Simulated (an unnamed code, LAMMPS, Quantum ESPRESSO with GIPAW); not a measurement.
# Si8Ca4O20: from melt to NMR spectrum

Which local units give which NMR lines? A small periodic model is made and every site computed. The system is a silicate glass of 32 atoms, Si8Ca4O20. Measured values for like units in real glasses exist for 29Si in Q2, 29Si in Q3 and 29Si in Q4; they stand at the end.

Most raw output is cut from this account.

**1. A classical quench**

A glass has no crystal structure to start from, so one is made by melting and cooling.

8 SiO2 and 4 CaO are placed at random in a cube, melted at 3000 K and cooled at 10 K/ps under a pair potential with partial charges, then annealed from 600 K and put through a short minimisation. The parameters are a working set for making starting structures, not a validated force field for this composition.

File glass.data:

```
glass

32 atoms
3 atom types

0 7.7418 xlo xhi
0 7.7418 ylo yhi
0 7.7418 zlo zhi

Masses

1 28.085 # Si
2 40.078 # Ca
3 15.999 # O

Atoms # charge

1 1 2.4000 3.4871 0.8926 0.7857
2 1 2.4000 0.7022 4.2574 3.5631
3 1 2.4000 5.4415 7.3279 0.9809
4 1 2.4000 3.8314 5.2700 1.6482
5 1 2.4000 5.8509 6.4977 6.4514
6 1 2.4000 0.5073 0.5772 3.3249
7 1 2.4000 0.4007 4.1493 6.0631
8 1 2.4000 5.6632 0.1776 3.8792
9 2 1.2000 5.5387 2.3385 7.6841
10 2 1.2000 2.3926 2.6405 1.9221
11 2 1.2000 2.9617 0.6891 3.3557
12 2 1.2000 7.2905 1.6457 1.0300
13 3 -1.2000 7.5028 6.7322 0.8682
14 3 -1.2000 6.3532 1.6581 6.1780
15 3 -1.2000 1.2000 2.9176 0.1778
16 3 -1.2000 5.6869 2.9014 2.2009
17 3 -1.2000 1.2268 0.2603 6.4603
18 3 -1.2000 2.7236 6.7203 1.0465
19 3 -1.2000 7.0628 2.3634 3.8784
20 3 -1.2000 6.3163 4.4767 6.3303
21 3 -1.2000 5.0123 5.1104 3.0429
22 3 -1.2000 7.7316 6.4428 6.7003
23 3 -1.2000 4.2417 3.7980 5.6942
24 3 -1.2000 4.1382 3.7188 3.8723
[... 5 lines left out ...]
30 3 -1.2000 6.5407 4.1401 3.5501
31 3 -1.2000 4.0145 3.7876 7.5819
32 3 -1.2000 1.9456 3.0707 5.7247
```

File in.glass:

```
units metal
atom_style charge
boundary p p p
read_data glass.data
pair_style hybrid/overlay coul/dsf 0.25 8.0 pedone 5.5
pair_coeff * * coul/dsf
pair_coeff 1 1 pedone 0 1 1 20 # Si-Si
pair_coeff 1 2 pedone 0 1 1 20 # Si-Ca
pair_coeff 1 3 pedone 0.340554 2.0067 2.1 1 # Si-O
pair_coeff 2 2 pedone 0 1 1 20 # Ca-Ca
pair_coeff 2 3 pedone 0.030211 2.241334 2.923245 5 # Ca-O
pair_coeff 3 3 pedone 0.042395 1.379316 3.618701 22 # O-O
neigh_modify every 1 delay 0 check yes one 4000
minimize 1e-6 1e-6 300 3000
reset_timestep 0
timestep 0.001
velocity all create 3000 6147 mom yes rot yes
thermo_style custom step temp pe press vol density
thermo 5000
fix 1 all nvt temp 3000 3000 0.1
run 20000
unfix 1
timestep 0.002
thermo 11250
dump 1 all custom 27000 quench.dump id type xs ys zs
dump_modify 1 sort id
fix 2 all nvt temp 3000 300 0.1
run 135000
unfix 2
undump 1
thermo 2500
fix 3 all npt temp 600 300 0.1 iso 1.0 1.0 1.0
run 15000
unfix 3
fix 4 all box/relax iso 0.0
minimize 1e-10 1e-8 2000 20000
write_dump all custom final.dump id type xs ys zs modify sort id
```

Run with:

```bash
$ lmp -in in.glass -log none -nocite
```

**2. DFT relaxation**

Shieldings move by ppm for hundredths of an ångström, so the atoms must first be relaxed by DFT. Cell and atoms are free.

This step: DFT, PBE, plane waves, PAW, scalar-relativistic, relaxation; PAW set soft_1 (unnamed code).

File input.yaml:

```yaml
crystal:
  lattice:
    - [7.5499324814, 0.0, 0.0]
    - [0.0, 7.5499324814, 0.0]
    - [0.0, 0.0, 7.5499324814]
  atoms:
    - { symbol: Si, position: [0.518453, 0.746721, 0.055256] }
    - { symbol: Si, position: [0.512284, 0.806015, 0.478118] }
    - { symbol: Si, position: [0.275752, 0.302612, 0.35154] }
    - { symbol: Si, position: [0.903771, 0.828083, 0.978828] }
    - { symbol: Si, position: [0.80124, 0.508233, 0.493564] }
    - { symbol: Si, position: [0.453972, 0.329314, 0.98266] }
    - { symbol: Si, position: [0.564331, 0.20551, 0.619081] }
    - { symbol: Si, position: [0.97101, 0.458071, 0.127138] }
[... 20 atom lines left out ...]
    - { symbol: O, position: [0.405813, 0.238185, 0.17608] }
    - { symbol: O, position: [0.991158, 0.930666, 0.814758] }
    - { symbol: O, position: [0.52116, 0.785756, 0.264545] }
    - { symbol: O, position: [0.558636, 0.007495, 0.546076] }
  symmetry: { detect: false }
kpoints:
  mp_grid: { grid: [2, 2, 2] }
scf:
  occupations: { method: fermi_dirac, width: 0.05 }
hamiltonian:
  xc: pbe
  pseudopotentials: { kind: paw, paw: { folder: soft_1 } }
output:
  forces: true
  stress: true
relax:
  f_tol: 0.04
  max_steps: 100
  escape_saddle: false
  cell: { stress_tol: 0.4, fix: [] }
```

Run with:

```bash
$ dft run input.yaml --threads 4 --pin off --max-ram 14336MiB --backend cpu --events-out ev --progress --plain --runs-dir out
```

It took 2.6 min on 4 threads of Arm Neoverse V1, shared host; peak memory 1.5 GiB; 10 min of CPU time.

Step by step:

```
step  energy less that of the first step (eV)  largest force component (eV/Å)  pressure (GPa)  volume (Å³)
   1                                   0.0000                          2.6508            6.04       430.36
   2                                  -1.3304                          1.4613            3.58       431.79
   3                                  -1.8570                          0.6771           -0.02       438.77
   4                                  -2.0543                          0.4684            0.08       437.87
   5                                  -2.1021                          0.4265            0.12       439.81
   6                                  -2.1377                          0.1693           -0.06       440.51
   7                                  -2.1207                          0.2664           -0.25       447.41
   8                                  -2.1481                          0.0731            0.03       442.82
   9                                  -2.1441                          0.1372           -0.15       444.53
  10                                  -2.1511                          0.0515            0.03       443.69
  11                                  -2.1513                          0.0509            0.01       444.39
  12                                  -2.1484                          0.0349            0.03       446.01
 13*                                  -2.2054                          0.0345            0.24       446.01
  14                                  -2.2036                          0.0638           -0.01       447.85
  15                                  -2.2014                          0.0724           -0.04       450.04
  16                                  -2.2003                          0.0621           -0.03       451.21
  17                                  -2.2005                          0.0431            0.02       451.42
  18                                  -2.1974                          0.0413           -0.03       452.33
  19                                  -2.1999                          0.0263            0.01       451.97
 20*                                  -2.2133                          0.0264            0.03       451.97
```

Relaxation steps marked * repeat the geometry before them on a plane-wave basis chosen anew for their cell, so energy and pressure can jump there. Relaxation steps 7, 9, 18 were tried and not accepted.

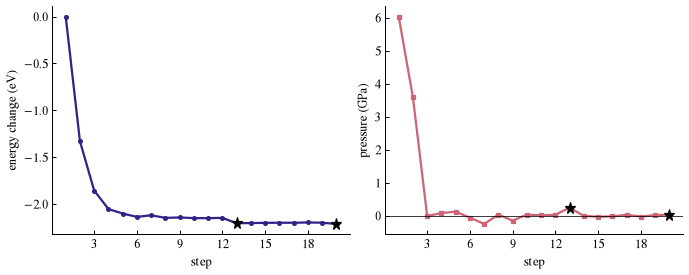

Energy and pressure along the relaxation. Stars mark steps on a basis chosen anew.

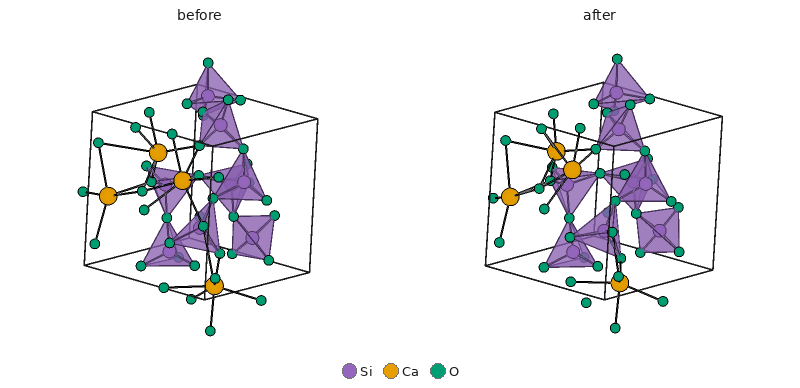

The structure before and after the relaxation, drawn at the same scale. Bonds to atoms that aren't drawn are left out.

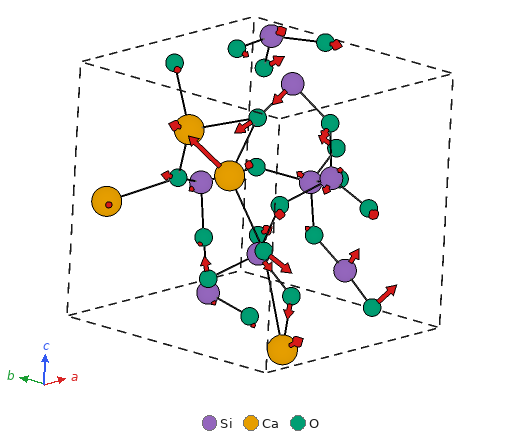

Displacements in the relaxation, exaggerated, measured against the changing cell; the longest in the cell stands for 0.74 Å. Bonds to atoms that aren't drawn are left out.

```
     cell as run  before  after  change
           a (Å)   7.550  7.918  +4.9 %
           b (Å)   7.550  7.566  +0.2 %
           c (Å)   7.550  7.549  -0.0 %
           α (°)   90.00  90.67  +0.7 %
           β (°)   90.00  89.51  -0.5 %
           γ (°)   90.00  88.41  -1.8 %
volume (Å³/atom)   13.45  14.12  +5.0 %
```

The atoms that moved most (Å, as changes of fractional coordinates times the final cell):

```
atom      dx      dy      dz  length
Ca11  -0.260   0.515   0.467   0.742
 O24   0.268  -0.280  -0.292   0.486
 O27   0.232  -0.201   0.309   0.436
 O25  -0.154   0.233  -0.222   0.357
 Ca9  -0.019  -0.294   0.193   0.352
 Si6  -0.248   0.083  -0.226   0.345
 O30   0.105  -0.217   0.170   0.295
 Si8   0.105  -0.096   0.250   0.287
```

Final coordinates:

```xyz
32
Lattice="7.9171 0.1076 0.0335 0.1076 7.5647 -0.0446 0.0335 -0.0446 7.5484" Properties=species:S:1:pos:R:3 pbc="T T T"
Si    4.2071    5.6590    0.3313
Si    4.1137    6.1894    3.5287
Si    2.3043    2.1955    2.4872
Si    7.2595    6.1055    7.5114
Si    6.3695    4.0231    3.7990
Si    3.4149    2.5793    7.1922
Si    4.5054    1.6556    4.5213
Si    7.8457    3.4684    1.2215
Ca    1.3560    0.2543    0.5308
Ca    1.7664    4.9630    5.8653
Ca   -0.1618    2.2791    5.9009
Ca    0.4942    6.5876    3.4901
O     4.1280    4.0255    0.0084
O     3.3914    2.5341    3.6813
O     5.9537    2.4646    4.3186
O     4.3538    1.6911    6.1580
O     2.6159    5.9642    4.0532
O     5.1813    5.0824    4.1488
O     7.7397    4.3652    4.5765
O     5.6590    6.1191    7.2453
O     6.5998    3.9190    2.1888
O     1.3631    3.4949    2.0452
O     2.9606    6.2878    7.2012
O     1.3992    0.9303    2.8675
O     2.0021    2.7406    6.4315
O     7.8170    4.4908    7.4708
O     7.6575    2.0369    0.5356
O     7.7384    6.6455    1.4178
O     3.1527    1.8020    1.0774
O     8.0797    6.8933    6.3114
O     4.2178    6.0187    1.9182
O     4.6298    0.1274    3.9823
```

**3. Field gradients**

Nuclei with spin above ½ feel the field gradient, which sets the width and offset of their lines. It is a ground-state property, so one SCF run gives it.

This step: DFT, PBE, plane waves, PAW, scalar-relativistic, field gradients; PAW set soft_1, on the relaxed atoms.

File input.yaml:

```yaml
crystal:
  lattice:
    - [7.91706306, 0.10764218, 0.03346118]
    - [0.10764218, 7.56474653, -0.04459407]
    - [0.03346118, -0.04459407, 7.54844688]
  atoms:
    - { symbol: Si, position: [0.52113082, 0.74093224, 0.04596038] }
    - { symbol: Si, position: [0.50655439, 0.81375228, 0.47002924] }
[... 24 atom lines left out ...]
    - { symbol: O, position: [0.96344194, 0.25595696, 0.06819915] }
    - { symbol: O, position: [0.96486385, 0.86586634, 0.18866145] }
    - { symbol: O, position: [0.39444269, 0.23343233, 0.14235853] }
    - { symbol: O, position: [1.00474769, 0.90187246, 0.83698998] }
    - { symbol: O, position: [0.52092381, 0.78972719, 0.25647897] }
    - { symbol: O, position: [0.58240423, 0.01164971, 0.52505711] }
  symmetry: { detect: false }
kpoints:
  mp_grid: { grid: [2, 2, 2] }
scf:
  occupations: { method: fixed }
hamiltonian:
  xc: pbe
  pseudopotentials: { kind: paw, frozen_core: stored, paw: { folder: soft_1 } }
output:
  forces: true
  stress: true
  efg: { quadrupole_moments_barn: { Ca: -0.0408, O: -0.02558 } }
  write_density: true
  write_potential: true
  elf: true
  volumetric_format: npy
```

Wall time 17 s (4 threads); peak memory 1.5 GiB; 66 s of CPU time.

The largest coupling is 6.8 MHz, on O32 (bridging Si-O-Si).

**4. Ground state in pw.x**

gipaw.x reads the ground state of pw.x, so the SCF is repeated there with files that carry the core reconstruction and a tight threshold.

A patched development version of Quantum ESPRESSO. The PAW files were made with ld1.x from the pslibrary 1.0.0 recipes, with GIPAW reconstruction switched on.

File scf.in:

```
&control
  calculation = 'scf'
  prefix = 'x'
  outdir = './tmp/'
  pseudo_dir = './'
/
&system
  ibrav = 0
  nat = 32
  ntyp = 3
  ecutwfc = 50
  ecutrho = 330
  nbnd = 96
  nosym = .true.
/
&electrons
  conv_thr = 1.0d-09
  mixing_beta = 0.7
  electron_maxstep = 100
/
ATOMIC_SPECIES
  Si 28.085 Si.pbe-n-kjpaw_psl.1.0.0-gipaw.UPF
  Ca 40.078 Ca.pbe-spn-kjpaw_psl.1.0.0-gipaw.UPF
  O 15.999 O.pbe-n-kjpaw_psl.1.0.0-gipaw.UPF
CELL_PARAMETERS angstrom
  7.91706306 0.10764218 0.03346118
  0.10764218 7.56474653 -0.04459407
  0.03346118 -0.04459407 7.54844688
ATOMIC_POSITIONS crystal
  Si 0.52113082 0.74093224 0.04596038
  Si 0.50655439 0.81375228 0.47002924
  Si 0.28574901 0.28811237 0.32993983
  Si 0.90186045 0.80013655 0.99582500
  Si 0.79528204 0.52346755 0.50285065
  Si 0.42267674 0.34057122 0.95294155
  Si 0.56363554 0.21436475 0.59773730
  Si 0.98425851 0.44543170 0.16009391
[... 20 atom lines left out ...]
  O 0.39444269 0.23343233 0.14235853
  O 1.00474769 0.90187246 0.83698998
  O 0.52092381 0.78972719 0.25647897
  O 0.58240423 0.01164971 0.52505711
K_POINTS automatic
  2 2 2 1 1 1
```

Run with:

```bash
$ mpirun -np 4 pw.x -nk 2 -in scf.in > scf.out
```

**5. Shieldings**

Linear response to a magnetic field of long wavelength gives the induced current, and from it the shielding tensor of every atom at once.

File nmr.in:

```
&inputgipaw
  job = 'nmr'
  prefix = 'x'
  tmp_dir = './tmp/'
  restart_mode = 'from_scratch'
  verbosity = 'low'
  q_gipaw = 0.01
  spline_ps = .true.
  conv_threshold = 1.0d-12
  use_nmr_macroscopic_shape = .false.
  pawproj(1) = .true.
  pawproj(2) = .true.
  pawproj(3) = .true.
/
```

Run with:

```bash
$ mpirun -np 4 gipaw.x -in nmr.in > nmr.out
```

This build of gipaw.x prints that it isn't audited and that its numbers are no references by themselves.

The f-sum rule, a check on cutoff and mesh, is missed by at most 0.037 electrons on its diagonal, or 0.001 an atom.

(Part 1 of 2 ends here.)

[Logs are printed without paths, hosts, clocks, repeated set-up lines and the standing remarks that a program may print on its own settings, such as how far it seeks lower states.]

[Hosts, paths, dates, database ids (printed as entryN), source tags and the programs' standing remarks are cut or masked in the printed files.]

[Where a shifted k mesh is named, it is that of the shielding runs; field gradients and relaxations by the unnamed code can have run on the unshifted mesh.]

[This study's Quantum ESPRESSO runs used a patched development version (8.0dev).]
